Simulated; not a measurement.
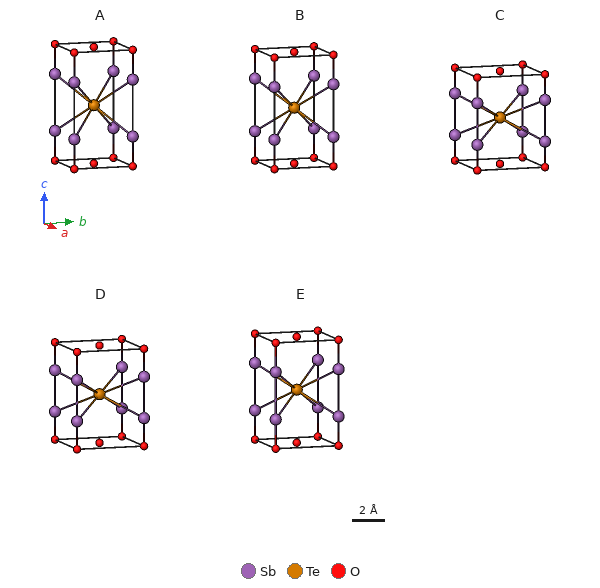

5 geometries from one relaxation of a crystal of Sb$_{2}$TeO$_{2}$ (a generated structure, set up in P4/mmm) (coarse preliminary run), in shuffled order. A ball-and-stick model of the cell of the calculation, seen slightly off an axis.

All numbers below come from DFT PBE, scalar-relativistic, plane waves, PAW. (plane-wave cutoff 420 eV; k-point mesh 4 × 4 × 4; occupations gaussian; smearing width 0.1 eV; no spin polarisation; cell and atoms relaxed; force threshold 0.04 eV/Å; at most 70 steps)

Question: Put them in the order of the run, from the start to the converged end.

Answer: C, D, E, B, A. They are steps 0, 1, 3, 5, 12, at +782 meV per atom, +264 meV per atom, +60.2 meV per atom, +30.4 meV per atom relative to the last. Over 10 accepted moves (12 points after the start) the energy falls by 782 meV per atom. The largest force component goes from 12 to 0.0029 eV/Å. Pressure: 20.40 GPa at the start and 0.02 GPa at the end. The SCF was repeated twice at an unchanged geometry on a basis and grid sized afresh for the cell, which shifted the energy by 21.9 meV per atom at most. The largest moves relative to the cell, 0.15 Å, are those of Sb atoms. Te and O stay in place. The drawn cell changes as follows: a = b 4.507 → 3.894 Å (−13.6 %), c 5.929 → 7.439 Å (+25.5 %); the volume changes by −6.3 %. Near-neighbour distances that change, for instance: Sb–Sb 2.658 → 3.632 Å, O–Sb 1.635 → 1.903 Å, Sb–Te 3.453 → 3.299 Å. The space group stays P4/mmm (No. 123). The run took 69 s on 1 thread of Arm Neoverse V1 (shared host), peak memory 0.41 GiB.
